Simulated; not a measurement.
**Geometry relaxation, with input and output: GeH$_{3}$Cl$_{2}$F (part 1 of 2)**

System: GeH$_{3}$Cl$_{2}$F.
Method: RHF/def2-SVP.

It belongs to a series of runs on one base structure; here: end point A relaxed. Figures and captions count atoms from 1; the log counts them from 0 in places.

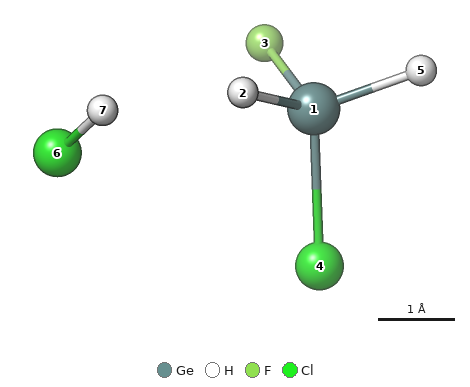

Figure 1. The input geometry (ball-and-stick view, seen at a tilt; atoms are numbered from 1 in the order of the input). Sticks mark near contacts.

**The input**
```yaml
crystal:
  periodic: [false, false, false]
  atoms:
    - { symbol: Ge, position_ang: [-0.184401, -0.161587, -0.092979] }
    - { symbol: H, position_ang: [-0.148307, 0.055613, 1.42849] }
    - { symbol: F, position_ang: [1.427509, -0.09524, -0.669921] }
    - { symbol: Cl, position_ang: [-1.304896, 1.39769, -1.037079] }
    - { symbol: H, position_ang: [-0.750275, -1.501355, -0.53087] }
    - { symbol: Cl, position_ang: [1.303149, 2.477781, 1.51905] }
    - { symbol: H, position_ang: [0.797722, 1.471199, 2.20541] }
basis:
  gaussian: { orbitals: def2-SVP }
hamiltonian:
  xc: hf
relax:
  f_tol: 0.03
  max_steps: 50
```

Run as:
```bash
dft run input.yaml --threads 2 --pin off --max-ram 3072MiB --backend cpu --events-out ev --progress --plain --runs-dir out
```

**What the program printed**
```
The last accepted step is kept in [file] (removed where the run ends without a failure and the disk answers)
Engine: dft, x86_64-unknown-linux-gnu
Functional definition: HF
  exchange = exact_x
  correlation = 0
985 factors; integrals over basis functions are off by at most 3.5e-4 eV
mean field evaluation 1: about -84216.4437 eV, gradient 3.1e1 eV
mean field evaluation 2: about -84216.4808 eV, gradient 3.1e1 eV
mean field evaluation 4: about -84218.7817 eV, gradient 2.5e0 eV
mean field evaluation 8: about -84218.8086 eV, gradient 1.2e-4 eV
mean field -84218.80861313 eV, -3094.9841309738 hartree, gradient 1.6e-5 eV, S^2 0.000000; 0 other end points of the search recorded, 0 dependent functions left out
the calculation of the forces begins
reference -84218.80861313 eV, -3094.9841309738 hartree; 39, 39 occupied and 58, 58 virtual orbitals, 985 factors
relax step   1: F+E_penalty+E_count = -84218.80861313 eV  Δ(F+E_penalty+E_count) = +0.000e0 eV  max|allowed force component| = 1.427e0 eV/Å  Δτ_max = 0.0000 Å  (35 SCF iters, accepted)
these checks for a lower state are left out or cut short: starts, cluster_reference, orbital_swaps, neighbouring_geometries, increment
985 factors; integrals over basis functions are off by at most 3.4e-4 eV
mean field evaluation 16: about -84218.9788 eV, gradient 2.8e-3 eV
mean field -84218.97878470 eV, -3094.9903846636 hartree, gradient 4.0e-5 eV, S^2 0.000000; 0 other end points of the search recorded, 0 dependent functions left out
[... from here on the field's lines of each further geometry are left out, up to the last ...]
relax step   2: F+E_penalty+E_count = -84218.97878470 eV  Δ(F+E_penalty+E_count) = -1.702e-1 eV  max|allowed force component| = 5.414e-1 eV/Å  Δτ_max = 0.1963 Å  (33 SCF iters, accepted)
relax step   3: F+E_penalty+E_count = -84219.01442707 eV  Δ(F+E_penalty+E_count) = -3.564e-2 eV  max|allowed force component| = 3.135e-1 eV/Å  Δτ_max = 0.1679 Å  (33 SCF iters, accepted)
relax step   4: F+E_penalty+E_count = -84219.04628272 eV  Δ(F+E_penalty+E_count) = -3.186e-2 eV  max|allowed force component| = 2.912e-1 eV/Å  Δτ_max = 0.2000 Å  (33 SCF iters, accepted)
relax step   5: F+E_penalty+E_count = -84219.06285341 eV  Δ(F+E_penalty+E_count) = -1.657e-2 eV  max|allowed force component| = 4.266e-2 eV/Å  Δτ_max = 0.2000 Å  (32 SCF iters, accepted)
relax step   6: F+E_penalty+E_count = -84219.07164082 eV  Δ(F+E_penalty+E_count) = -8.787e-3 eV  max|allowed force component| = 1.512e-1 eV/Å  Δτ_max = 0.2000 Å  (33 SCF iters, accepted)
relax step   7: F+E_penalty+E_count = -84219.05235468 eV  Δ(F+E_penalty+E_count) = +1.929e-2 eV  max|allowed force component| = 1.159e0 eV/Å  Δτ_max = 0.1978 Å  (33 SCF iters, rejected (line search))
relax step   8: F+E_penalty+E_count = -84219.07647760 eV  Δ(F+E_penalty+E_count) = -4.837e-3 eV  max|allowed force component| = 4.875e-2 eV/Å  Δτ_max = 0.0989 Å  (32 SCF iters, accepted)
relax step   9: F+E_penalty+E_count = -84219.08055395 eV  Δ(F+E_penalty+E_count) = -4.076e-3 eV  max|allowed force component| = 4.162e-2 eV/Å  Δτ_max = 0.1000 Å  (32 SCF iters, accepted)
relax step  10: F+E_penalty+E_count = -84219.06959758 eV  Δ(F+E_penalty+E_count) = +1.096e-2 eV  max|allowed force component| = 8.659e-1 eV/Å  Δτ_max = 0.1463 Å  (37 SCF iters, rejected (line search))
relax step  11: F+E_penalty+E_count = -84219.08307516 eV  Δ(F+E_penalty+E_count) = -2.521e-3 eV  max|allowed force component| = 3.449e-2 eV/Å  Δτ_max = 0.0731 Å  (32 SCF iters, accepted)
relax step  12: F+E_penalty+E_count = -84219.08415423 eV  Δ(F+E_penalty+E_count) = -1.079e-3 eV  max|allowed force component| = 2.654e-1 eV/Å  Δτ_max = 0.0733 Å  (35 SCF iters, accepted)
relax step  13: F+E_penalty+E_count = -84219.08324748 eV  Δ(F+E_penalty+E_count) = +9.067e-4 eV  max|allowed force component| = 5.043e-1 eV/Å  Δτ_max = 0.1097 Å  (36 SCF iters, rejected (line search))
relax step  14: F+E_penalty+E_count = -84219.08728072 eV  Δ(F+E_penalty+E_count) = -3.126e-3 eV  max|allowed force component| = 9.027e-2 eV/Å  Δτ_max = 0.0547 Å  (36 SCF iters, accepted)
relax step  15: F+E_penalty+E_count = -84219.08938575 eV  Δ(F+E_penalty+E_count) = -2.105e-3 eV  max|allowed force component| = 6.041e-2 eV/Å  Δτ_max = 0.0561 Å  (35 SCF iters, accepted)
relax step  16: F+E_penalty+E_count = -84219.09104575 eV  Δ(F+E_penalty+E_count) = -1.660e-3 eV  max|allowed force component| = 2.458e-1 eV/Å  Δτ_max = 0.0815 Å  (36 SCF iters, accepted)
relax step  17: F+E_penalty+E_count = -84219.08669098 eV  Δ(F+E_penalty+E_count) = +4.355e-3 eV  max|allowed force component| = 5.444e-1 eV/Å  Δτ_max = 0.1224 Å  (35 SCF iters, rejected (line search))
relax step  18: F+E_penalty+E_count = -84219.09440959 eV  Δ(F+E_penalty+E_count) = -3.364e-3 eV  max|allowed force component| = 6.454e-2 eV/Å  Δτ_max = 0.0612 Å  (37 SCF iters, accepted)
relax step  19: F+E_penalty+E_count = -84219.09704213 eV  Δ(F+E_penalty+E_count) = -2.633e-3 eV  max|allowed force component| = 5.189e-2 eV/Å  Δτ_max = 0.0633 Å  (26 SCF iters, accepted)
relax step  20: F+E_penalty+E_count = -84219.09910253 eV  Δ(F+E_penalty+E_count) = -2.060e-3 eV  max|allowed force component| = 2.594e-1 eV/Å  Δτ_max = 0.0928 Å  (26 SCF iters, accepted)
relax step  21: F+E_penalty+E_count = -84219.09398810 eV  Δ(F+E_penalty+E_count) = +5.114e-3 eV  max|allowed force component| = 7.586e-1 eV/Å  Δτ_max = 0.1378 Å  (35 SCF iters, rejected (line search))
relax step  22: F+E_penalty+E_count = -84219.10398820 eV  Δ(F+E_penalty+E_count) = -4.886e-3 eV  max|allowed force component| = 8.859e-2 eV/Å  Δτ_max = 0.0671 Å  (36 SCF iters, accepted)
relax step  23: F+E_penalty+E_count = -84219.10757862 eV  Δ(F+E_penalty+E_count) = -3.590e-3 eV  max|allowed force component| = 6.691e-2 eV/Å  Δτ_max = 0.0711 Å  (36 SCF iters, accepted)
relax step  24: F+E_penalty+E_count = -84219.11202374 eV  Δ(F+E_penalty+E_count) = -4.445e-3 eV  max|allowed force component| = 2.753e-1 eV/Å  Δτ_max = 0.1047 Å  (35 SCF iters, accepted)
relax step  25: F+E_penalty+E_count = -84219.10974608 eV  Δ(F+E_penalty+E_count) = +2.278e-3 eV  max|allowed force component| = 8.432e-1 eV/Å  Δτ_max = 0.1562 Å  (36 SCF iters, rejected (line search))
relax step  26: F+E_penalty+E_count = -84219.11802543 eV  Δ(F+E_penalty+E_count) = -6.002e-3 eV  max|allowed force component| = 1.610e-1 eV/Å  Δτ_max = 0.0764 Å  (36 SCF iters, accepted)
relax step  27: F+E_penalty+E_count = -84219.12331046 eV  Δ(F+E_penalty+E_count) = -5.285e-3 eV  max|allowed force component| = 1.288e-1 eV/Å  Δτ_max = 0.0779 Å  (37 SCF iters, accepted)
relax step  28: F+E_penalty+E_count = -84219.13009203 eV  Δ(F+E_penalty+E_count) = -6.782e-3 eV  max|allowed force component| = 4.092e-1 eV/Å  Δτ_max = 0.1184 Å  (36 SCF iters, accepted)
relax step  29: F+E_penalty+E_count = -84219.14482836 eV  Δ(F+E_penalty+E_count) = -1.474e-2 eV  max|allowed force component| = 3.129e-1 eV/Å  Δτ_max = 0.1435 Å  (36 SCF iters, accepted)
relax step  30: F+E_penalty+E_count = -84219.16181381 eV  Δ(F+E_penalty+E_count) = -1.699e-2 eV  max|allowed force component| = 5.438e-1 eV/Å  Δτ_max = 0.1920 Å  (36 SCF iters, accepted)
relax step  31: F+E_penalty+E_count = -84219.18282805 eV  Δ(F+E_penalty+E_count) = -2.101e-2 eV  max|allowed force component| = 4.254e-1 eV/Å  Δτ_max = 0.1813 Å  (36 SCF iters, accepted)
relax step  32: F+E_penalty+E_count = -84219.19381937 eV  Δ(F+E_penalty+E_count) = -1.099e-2 eV  max|allowed force component| = 5.612e-1 eV/Å  Δτ_max = 0.1955 Å  (36 SCF iters, accepted)
relax step  33: F+E_penalty+E_count = -84219.21432597 eV  Δ(F+E_penalty+E_count) = -2.051e-2 eV  max|allowed force component| = 1.153e-1 eV/Å  Δτ_max = 0.1027 Å  (36 SCF iters, accepted)
relax step  34: F+E_penalty+E_count = -84219.21622075 eV  Δ(F+E_penalty+E_count) = -1.895e-3 eV  max|allowed force component| = 5.066e-2 eV/Å  Δτ_max = 0.0241 Å  (38 SCF iters, accepted)
relax step  35: F+E_penalty+E_count = -84219.21837518 eV  Δ(F+E_penalty+E_count) = -2.154e-3 eV  max|allowed force component| = 1.268e-1 eV/Å  Δτ_max = 0.1024 Å  (36 SCF iters, accepted)
relax step  36: F+E_penalty+E_count = -84219.21932602 eV  Δ(F+E_penalty+E_count) = -9.508e-4 eV  max|allowed force component| = 8.693e-2 eV/Å  Δτ_max = 0.0611 Å  (36 SCF iters, accepted)
relax step  37: F+E_penalty+E_count = -84219.21997686 eV  Δ(F+E_penalty+E_count) = -6.508e-4 eV  max|allowed force component| = 4.571e-2 eV/Å  Δτ_max = 0.0263 Å  (37 SCF iters, accepted)
the calculation of the forces begins
reference -84219.22038446 eV, -3094.9992632912 hartree; 39, 39 occupied and 58, 58 virtual orbitals, 985 factors
relax step  38: F+E_penalty+E_count = -84219.22038446 eV  Δ(F+E_penalty+E_count) = -4.076e-4 eV  max|allowed force component| = 8.671e-3 eV/Å  Δτ_max = 0.0226 Å  (37 SCF iters, accepted)
```

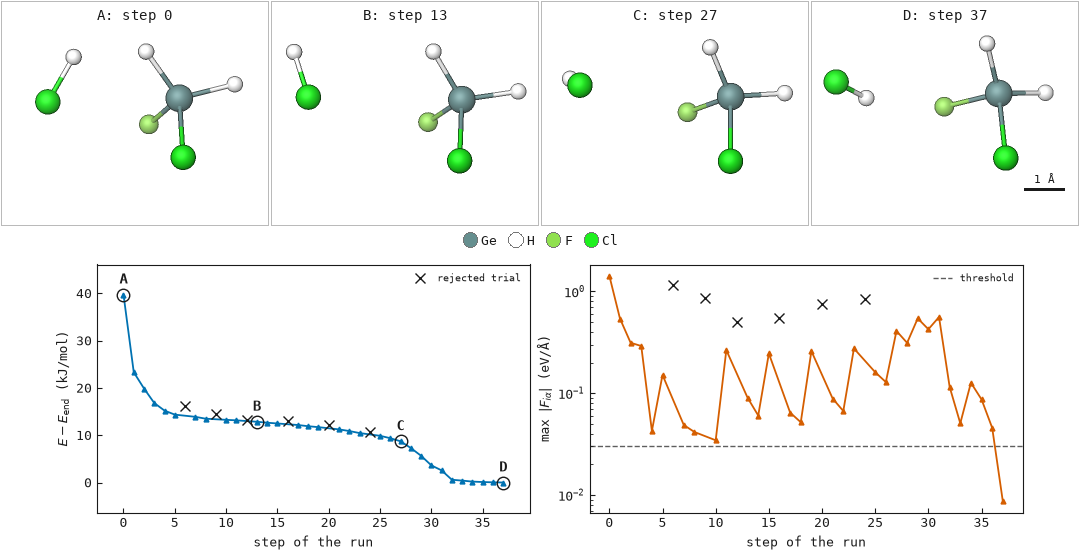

Figure 2. Frames of the relaxation (ball-and-stick view, seen at a tilt) above the curves, on which the letters mark them (the first geometry is step 0 here and step 1 in the log).

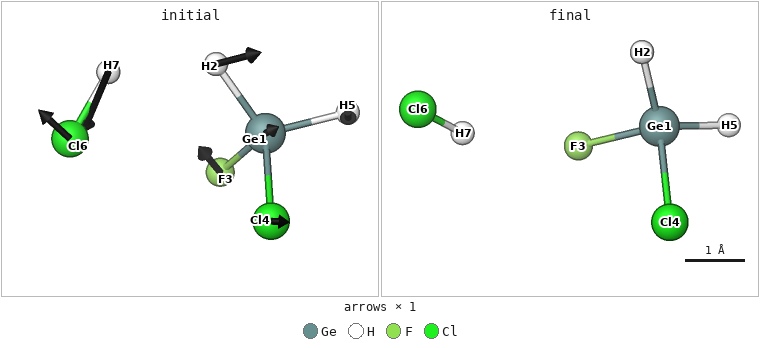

Figure 3. Before (left) and after (right) the relaxation, at one scale (ball-and-stick view, seen at a tilt). The black arrows give the displacements, at true length. H7 moves most after the best rigid fit: 1.41 Å. By element the largest moves are H 1.41 Å, F 0.80 Å, Cl 0.75 Å, Ge 0.31 Å. Among the contacts that change: Cl6–H7 1.319 → 1.275 Å, Ge1–H2 1.537 → 1.515 Å, Ge1–F3 1.713 → 1.731 Å. Among the angles that change: H2–Ge1–H5 114.8° → 117.1°, F3–Ge1–Cl4 108.4° → 106.0°. Over 37 geometry steps the energy falls by 39.7 kJ/mol. The largest force component goes from 1.4 to 0.0087 eV/Å. The line search rejected the trial steps at points 6, 9, 12, 16, 20, 24 (counted from 0) and went back. (Atoms are counted from 1 in the order of the input.)

```
985 factors; integrals over basis functions are off by at most 3.7e-4 eV
mean field -84219.22038446 eV, -3094.9992632912 hartree, gradient 9.8e-6 eV, S^2 0.000000; 1 other end points of the search recorded, 0 dependent functions left out
the calculation of the forces begins
reference -84219.22038446 eV, -3094.9992632912 hartree; 39, 39 occupied and 58, 58 virtual orbitals, 985 factors
Total energy: -84219.22038446 eV, -3094.9992632912 hartree
Atom 0 at    -0.392937    -0.287374    -0.148997 Å, force     0.008671     0.004930     0.005738 eV/Å
Atom 1 at    -1.093433    -0.338251     1.193353 Å, force    -0.002473    -0.000441    -0.001327 eV/Å
Atom 2 at     1.229704     0.234639     0.150708 Å, force    -0.006119     0.000579    -0.002469 eV/Å
Atom 3 at    -1.280559     1.220258    -1.381876 Å, force    -0.001103    -0.001954    -0.002227 eV/Å
Atom 4 at    -0.288927    -1.585926    -0.924774 Å, force     0.001013     0.000749     0.000917 eV/Å
Atom 5 at     1.277019     2.599863     2.418785 Å, force     0.000369     0.001845     0.004671 eV/Å
Atom 6 at     1.689634     1.800893     1.514902 Å, force    -0.000359    -0.005707    -0.005302 eV/Å
Dipole moment:    -0.251135    -0.663520    -0.116369 e Å
```

**Trajectory as extended XYZ (Å, eV, eV/Å), 38 frames, from step=1 to step=38**
```
7
Properties=species:S:1:pos:R:3:forces:R:3 step=1 energy=-84218.80861
Ge   -0.1844   -0.1616   -0.0930   -0.1465  -0.2149   0.1878
H    -0.1483    0.0556    1.4285   -0.1863  -0.3146  -0.5094
F     1.4275   -0.0952   -0.6699   -0.0079   0.0027  -0.0018
Cl   -1.3049    1.3977   -1.0371    0.0103  -0.0050   0.0053
H    -0.7503   -1.5014   -0.5309    0.0032  -0.0003   0.0085
Cl    1.3031    2.4778    1.5191   -0.4331  -0.8948   0.9640
H     0.7977    1.4712    2.2054    0.7603   1.4270  -0.6544
7
Properties=species:S:1:pos:R:3:forces:R:3 step=2 energy=-84218.97878
Ge   -0.2260   -0.2246   -0.1436   -0.0025  -0.0311   0.0833
H    -0.2279   -0.0564    1.3643   -0.0246   0.0154  -0.0017
F     1.4015   -0.1154   -0.6741   -0.0619  -0.0331  -0.0266
Cl   -1.3209    1.3711   -1.0578    0.0091  -0.0540  -0.0184
H    -0.7734   -1.5638   -0.5831   -0.0325  -0.0764  -0.1743
Cl    1.3872    2.6149    1.6317   -0.1826  -0.3622   0.3417
H     0.9000    1.6183    2.2847    0.2951   0.5414  -0.2040
7
Properties=species:S:1:pos:R:3:forces:R:3 step=3 energy=-84219.01443
Ge   -0.2461   -0.2556   -0.1742    0.0548   0.0272   0.0692
H    -0.2598   -0.1002    1.3295    0.0031   0.0737   0.1301
F     1.3856   -0.1356   -0.6921   -0.0795  -0.0468  -0.0340
Cl   -1.3314    1.3514   -1.0806   -0.0008  -0.0590  -0.0338
H    -0.7886   -1.5932   -0.6197   -0.0411  -0.0959  -0.2213
Cl    1.4076    2.6627    1.6580   -0.1059  -0.2127   0.2261
H     0.9732    1.7145    2.4012    0.1693   0.3135  -0.1363
7
Properties=species:S:1:pos:R:3:forces:R:3 step=4 energy=-84219.04628
Ge   -0.2691   -0.2990   -0.2042    0.0056  -0.0267   0.0063
H    -0.2793   -0.1277    1.3011    0.0219   0.0299   0.0538
F     1.3565   -0.1843   -0.7399   -0.0117  -0.0295   0.0074
Cl   -1.3474    1.3058   -1.1193   -0.0347   0.0168  -0.0330
H    -0.8171   -1.6277   -0.6850   -0.0073  -0.0301  -0.0817
Cl    1.4411    2.7452    1.7289   -0.1169  -0.2516   0.2259
H     1.0559    1.8318    2.5405    0.1432   0.2912  -0.1786
7
Properties=species:S:1:pos:R:3:forces:R:3 step=5 energy=-84219.06285
Ge   -0.2937   -0.3355   -0.2353    0.0126   0.0003  -0.0304
H    -0.3041   -0.1655    1.2705   -0.0041   0.0134   0.0416
F     1.3372   -0.2242   -0.7573   -0.0097  -0.0074  -0.0052
Cl   -1.3663    1.2777   -1.1511    0.0014  -0.0129  -0.0050
H    -0.8373   -1.6567   -0.7460   -0.0084  -0.0035  -0.0254
Cl    1.4511    2.7988    1.7720   -0.0163  -0.0057  -0.0183
H     1.1536    1.9495    2.6694    0.0244   0.0158   0.0427
7
Properties=species:S:1:pos:R:3:forces:R:3 step=6 energy=-84219.07164
Ge   -0.3095   -0.3593   -0.2589   -0.0053  -0.0045   0.0072
H    -0.3210   -0.1820    1.2503   -0.0213  -0.0250  -0.0593
F     1.3245   -0.2611   -0.7742    0.0097   0.0116  -0.0079
Cl   -1.3735    1.2543   -1.1860    0.0118   0.0109   0.0040
H    -0.8581   -1.6709   -0.7938    0.0029   0.0067   0.0436
Cl    1.4081    2.8148    1.7863   -0.0424  -0.1385   0.1512
H     1.2700    2.0483    2.7985    0.0446   0.1388  -0.1388
7
Properties=species:S:1:pos:R:3:forces:R:3 step=7 energy=-84219.05236 accepted=F
Ge   -0.3190   -0.3706   -0.2777    0.0118  -0.0018   0.0306
H    -0.3393   -0.1959    1.2305   -0.0281  -0.0325  -0.0485
F     1.3192   -0.2769   -0.7821   -0.0012   0.0089  -0.0183
Cl   -1.3709    1.2500   -1.2077    0.0120   0.0124  -0.0048
H    -0.8690   -1.6785   -0.8201    0.0022   0.0053   0.0334
Cl    1.3353    2.7618    1.7587    0.0366  -0.6069   1.1595
H     1.3842    2.1543    2.9205   -0.0333   0.6146  -1.1518
7
Properties=species:S:1:pos:R:3:forces:R:3 step=8 energy=-84219.07648
Ge   -0.3173   -0.3694   -0.2756    0.0220   0.0249   0.0396
H    -0.3401   -0.1934    1.2307   -0.0050  -0.0113   0.0009
F     1.3195   -0.2703   -0.7836   -0.0099  -0.0013  -0.0119
Cl   -1.3691    1.2551   -1.1981    0.0046  -0.0180  -0.0182
H    -0.8629   -1.6861   -0.7975   -0.0127   0.0066  -0.0185
Cl    1.3762    2.8072    1.7938   -0.0208  -0.0488   0.0458
H     1.3341    2.1009    2.8524    0.0217   0.0480  -0.0377
7
Properties=species:S:1:pos:R:3:forces:R:3 step=9 energy=-84219.08055
Ge   -0.3210   -0.3741   -0.2811   -0.0005   0.0016  -0.0012
H    -0.3508   -0.2024    1.2247   -0.0025  -0.0019   0.0060
F     1.3172   -0.2832   -0.7861    0.0009  -0.0001   0.0000
Cl   -1.3598    1.2525   -1.2155    0.0051  -0.0068  -0.0037
H    -0.8730   -1.6855   -0.8110   -0.0048   0.0050  -0.0063
Cl    1.3166    2.7879    1.7971   -0.0118  -0.0319   0.0416
H     1.4114    2.1489    2.8940    0.0135   0.0342  -0.0364
```

Time and hardware: the run behind this (7 atoms in its input) took 24 s on 2 threads of AMD EPYC 9R45 (Zen 5), with a peak memory of 0.23 GiB. The host was shared with other jobs. The program was a development build.
